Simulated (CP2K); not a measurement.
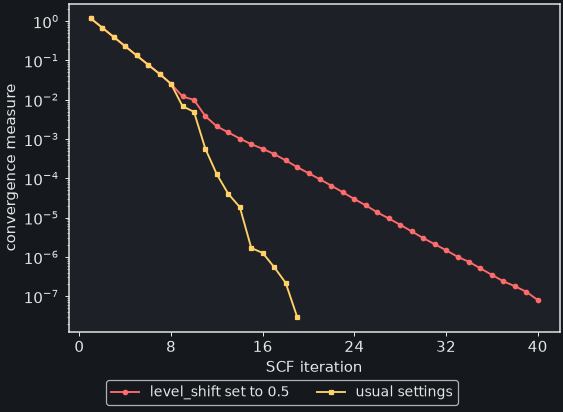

Two SCF runs that differ in one setting.
System: CH3NTe (SMILES N=C[TeH]).
Method: RKS PBE0, jorge-DZP-DKH in CP2K.

**Which runs converged, and in how many iterations?**

“usual settings” converged in 19 iterations. “level_shift set to 0.5” converged in 40 iterations. A level shift pushes the empty orbitals up, which shortens each step: safer, but slower. Both end at the same energy within 1 meV.

Timing: of two timed runs behind this (inputs of 6 atoms), the shorter took 74 s of wall time and the longer 1.9 min, on one thread of Arm Neoverse V1. The hosts were shared with other jobs, which can slow a run.
